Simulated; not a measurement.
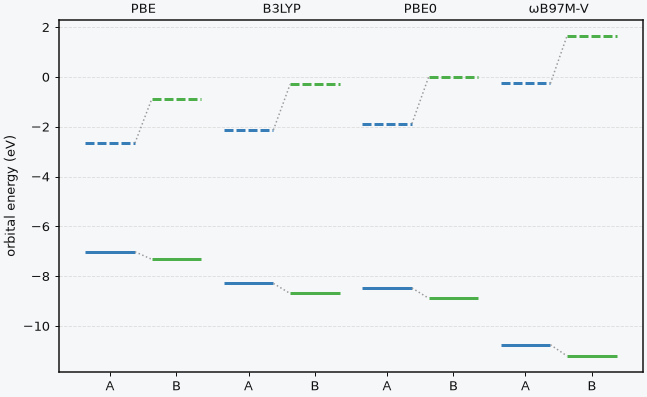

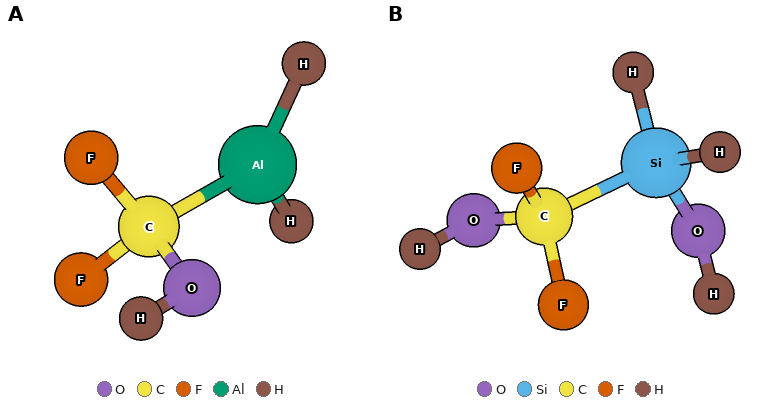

One change: A, CH₃AlF₂O (SMILES O[C](F)(F)[AlH2]), becomes B, CH₄F₂O₂Si (SMILES O[SiH2]C(O)(F)F). AlH₂ on C is replaced by SiH₃O (bound through Si). HOMO (solid) and LUMO (dashed) computed in def2-TZVPP at PBE0-D4/def2-TZVP geometries, both minima by their frequencies, gas phase. Empty levels above zero depend strongly on the basis.

Q: What does the change do to HOMO and LUMO?

A: PBE: the HOMO falls by 0.30 eV, the LUMO rises by 1.75 eV, and the separation goes from 4.36 to 6.41 eV. B3LYP: the HOMO falls by 0.40 eV, the LUMO rises by 1.83 eV, and the separation goes from 6.16 to 8.39 eV. PBE0: the HOMO falls by 0.41 eV, the LUMO rises by 1.86 eV, and the separation goes from 6.60 to 8.87 eV. ωB97M-V: the HOMO falls by 0.45 eV, the LUMO rises by 1.91 eV, and the separation goes from 10.49 to 12.86 eV.

Q: Do the functionals agree on the effect?

A: They agree on the direction for both levels; the HOMO shift lies between −0.45 and −0.30 eV and the LUMO shift between 1.75 and 1.91 eV, while the separations themselves differ by up to 6.4 eV between functionals.

Note: one conformer of each flexible molecule.
